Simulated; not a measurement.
# Band structure of honeycomb SiC 3 layers in an electric field

Honeycomb SiC 3 layers, with a = 3.128 Å in the plane. Calculated with the PBE functional (a plane-wave cutoff of 420 eV and 18 × 18 × 1 k-points). The field stands at right angles to the layer. Each panel has its zero at its own valence-band top.

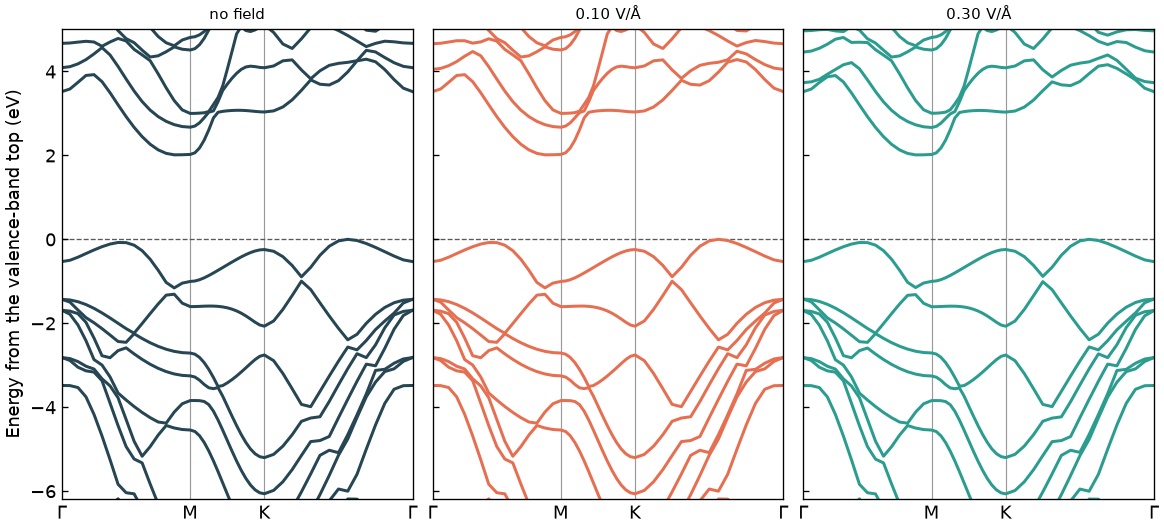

| field | gap on the path (eV) | smallest vertical gap (eV) | valence top | conduction bottom |
| --- | --- | --- | --- | --- |
| no field | 2.01 | 2.72 | between Γ and K (about 44 % of the way from Γ) | between M and Γ (about 13 % of the way from M) |
| 0.10 V/Å | 2.01 | 2.72 | between Γ and K (about 44 % of the way from Γ) | between M and Γ (about 13 % of the way from M) |
| 0.30 V/Å | 2.01 | 2.72 | between Γ and K (about 44 % of the way from Γ) | between M and Γ (about 13 % of the way from M) |

The gap on this path changes by less than 0.01 eV. PBE as a rule gives too small a gap, so the measured one is probably larger.

Run times and hardware (PBE-D3(BJ), SiC, 6 atoms, k-mesh 18×18×1, cutoff 420 eV), all on 2 threads of Arm Neoverse N1, shared host:

| run | runs | wall time |
| --- | --- | --- |
| SCF, bands and DOS | 1 | 24 s |
| SCF and bands | 2 | 28 to 29 s each |
